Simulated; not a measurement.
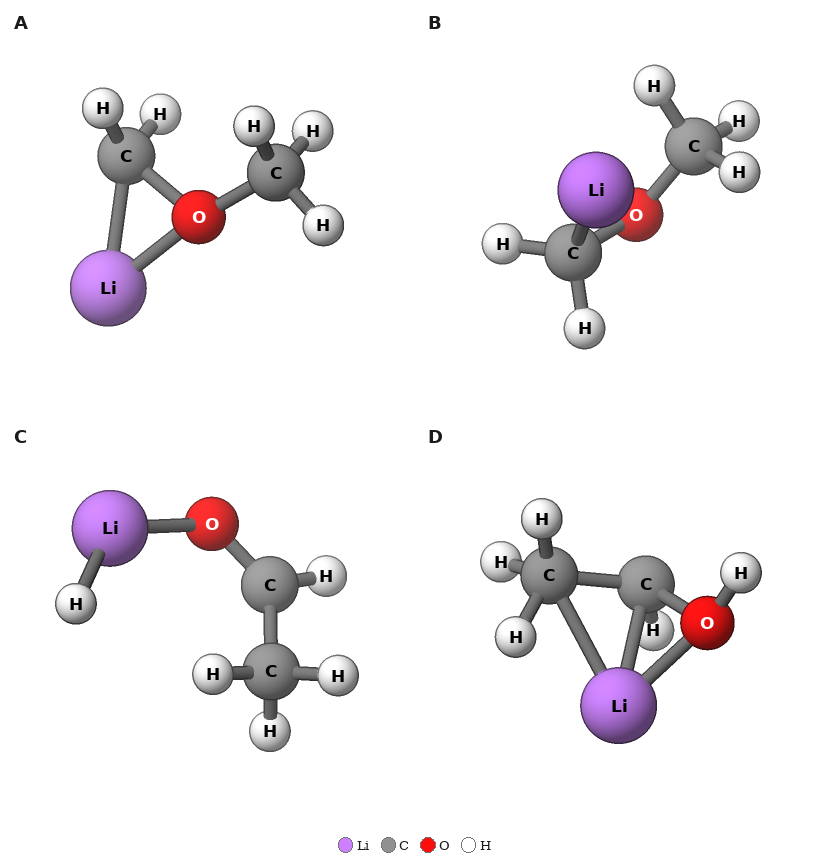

4 stationary structures of one formula. Geometries: PBE0-D4/def2-TZVP. Electronic energies: RHF-CCSD(T) (frozen core)/def2-TZVPP, without zero-point energy. No frequency run is at hand to confirm each as a minimum. Each is one conformer, not always the lowest.

> Which structure is the most stable?

C is lowest; A lies 11.6 kcal/mol above it, D lies 20.9 kcal/mol above it, B lies 24.1 kcal/mol above it.

Timing: 4 timed runs behind this (CCSD(T)/def2-TZVPP; inputs of 9 atoms) needed 39 to 47 s of wall time each, on 2 threads of Arm Neoverse V1 or Arm Neoverse V2. The hosts were shared with other jobs. The program was a development build.
